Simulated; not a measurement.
A series of calculations on C2H9OPSi

### Relaxation

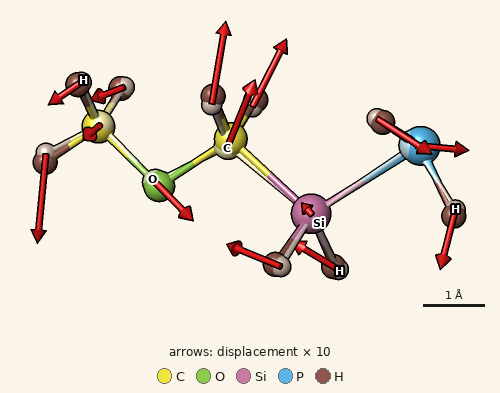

A relaxation of C₂H₉OPSi. The starting structure is drawn faded, the final one solid; red arrows show the displacements, 10 times their true length. The two geometries are superimposed by the best rigid fit.

A ball-and-stick model, seen at a tilt.

The run was meant to prepare an end point of a later path (torsion) calculation, from a guessed geometry; whether the relaxed structure still is that end point isn't judged here.

Computed with RKS revPBE/STO-3G.

Input file:
```yaml
crystal:
  periodic: [false, false, false]
  atoms:
    - { symbol: C, position_ang: [-2.1663, 1.0434, 1.0848] }
    - { symbol: O, position_ang: [-1.5267, -0.0662, 0.6043] }
    - { symbol: C, position_ang: [-0.2887, 0.2779, 0.0038] }
    - { symbol: Si, position_ang: [0.8247, -1.1469, -0.6584] }
    - { symbol: P, position_ang: [2.6889, -0.385, -1.4639] }
    - { symbol: H, position_ang: [-1.6311, 1.6138, 1.8442] }
    - { symbol: H, position_ang: [-2.3968, 1.7743, 0.2486] }
    - { symbol: H, position_ang: [-3.1259, 0.783, 1.5015] }
    - { symbol: H, position_ang: [-0.432, 0.9985, -0.7604] }
    - { symbol: H, position_ang: [0.3474, 0.7914, 0.8006] }
    - { symbol: H, position_ang: [0.0471, -1.846, -1.7533] }
    - { symbol: H, position_ang: [1.112, -2.1313, 0.4243] }
    - { symbol: H, position_ang: [3.2552, -0.1149, -0.2119] }
    - { symbol: H, position_ang: [3.2791, -1.6211, -1.6356] }
basis:
  gaussian: { orbitals: STO-3G }
hamiltonian:
  xc: revpbe
relax:
  f_tol: 0.015
  max_steps: 40
```

Run as
```bash
dft run input.yaml --threads 1 --pin off --max-ram 2048MiB --backend cpu --events-out ev --progress --plain --runs-dir out
```

What did the optimiser do to the structure, and how much energy did it gain?

Answer. The atom that moves furthest after the best rigid fit is H8 (0.15 Å). By element the largest moves are H 0.15 Å, C 0.13 Å, O 0.10 Å, P 0.09 Å, Si 0.03 Å. Some distances before and after: C1–O2 1.368 → 1.482 Å, O2–C3 1.418 → 1.493 Å, Si4–P5 2.169 → 2.240 Å, C3–H9 1.060 → 1.123 Å. Bond angles that change, for instance: O2–C3–Si4 118.1° → 108.2°, Si4–C3–H10 104.5° → 110.5°, H13–P5–H14 96.4° → 90.9°. After 8 geometry steps the energy has fallen by 72.7 kJ/mol. Largest force component: 5.3 eV/Å at the start, 0.0058 eV/Å at the end.

Limits of the set-up: STO-3G is a minimal basis, so the numbers are rough.

### Relaxation

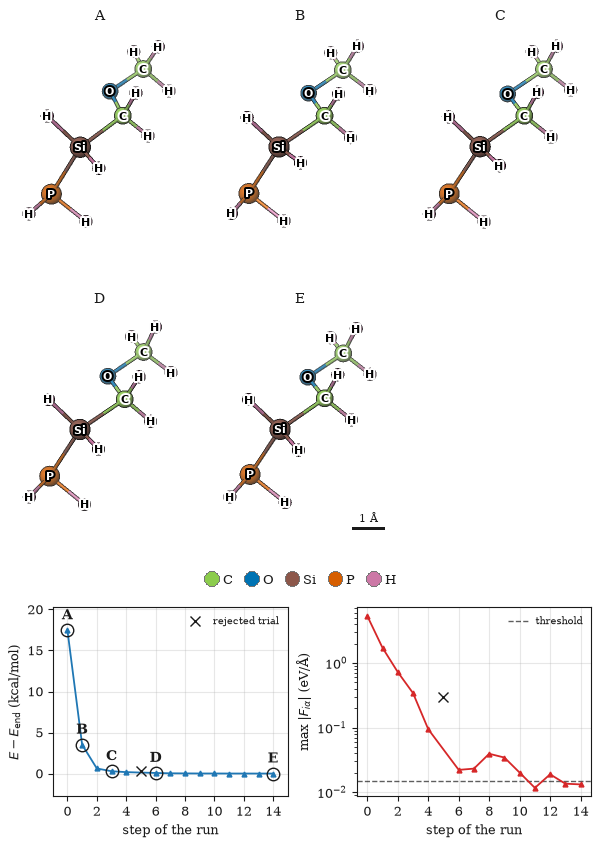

Frames of a relaxation of C₂H₉OPSi, marked on the history of the run. The picture is a ball-and-stick view, seen from a free direction.

The run was meant to prepare an end point of a later path (torsion) calculation, from a guessed geometry; whether the relaxed structure still is that end point isn't judged here.

The calculation used RKS revPBE/STO-3G. Set-up: no spin polarisation; force threshold 0.015 eV/Å; at most 40 steps.

### What happens along the run?

After 13 accepted moves (14 points after the start) the energy has fallen by 17.5 kcal/mol. Largest force component: 5.3 eV/Å at the start, 0.013 eV/Å at the end. The line search rejected the trial step at point 5 of the run, counted from 0. An H atom moves most after the best rigid fit: 0.18 Å. Largest moves by element: H 0.18 Å, P 0.15 Å, C 0.15 Å, O 0.12 Å, Si 0.04 Å. Among the contacts that change: C–O 1.368 → 1.482 Å, C–O 1.418 → 1.492 Å, P–Si 2.169 → 2.239 Å, C–H 1.060 → 1.123 Å. Bond angles that change, for instance: O–C–Si 118.1° → 108.8°, H–P–H 96.4° → 90.8°, Si–C–H 104.5° → 109.8°. Cost: 42 s on 1 thread of Arm Neoverse V2 (shared host), peak memory 0.15 GiB. From step 0 to 1: an H atom moves most (0.18 Å), energy −13.9 kcal/mol. From step 1 to 3: an H atom moves most (0.10 Å), energy −3.23 kcal/mol. From step 3 to 6: an H atom moves most (0.10 Å), energy −0.21 kcal/mol. From step 6 to 14: an H atom moves most (0.10 Å), energy −0.07 kcal/mol.

Limits of the set-up: STO-3G is a minimal basis, so the numbers are rough.

### Path

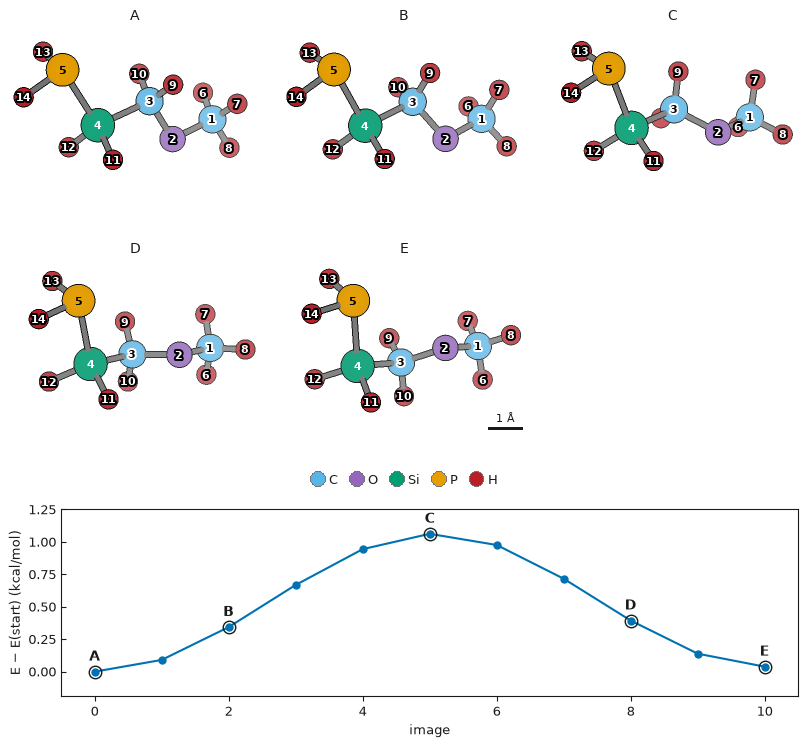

NEB run on C2H9OPSi. Images are numbered from 0 (start) to 10 (end). Frames A to E are images 0, 2, 5, 8, 10. The picture is a ball-and-stick view, seen from a free direction.

These are results of RKS revPBE/STO-3G, not measurements. Set-up: 9 movable images; climbing image; force threshold 0.05 eV/Å; iteration limit 47; starting path through a guess of the saddle point.

**What happens along the path, and what is the barrier?**

The barrier is about 1.06 kcal/mol in both directions, with image 5 at the top; the ends have nearly the same energy. The motion is a rotation about the C3–Si4 bond by about 125°. No bond forms or breaks between the ends. The band converged in 6 iterations, with a climbing image at the top. At the top, the vibrational analysis gives one imaginary mode (53i cm⁻¹), as a transition state must have.

Limits of the set-up: STO-3G is a minimal basis, so the numbers are rough.

The run took 2.4 min on 1 thread of Arm Neoverse V2 (shared host), peak memory 0.1 GiB.
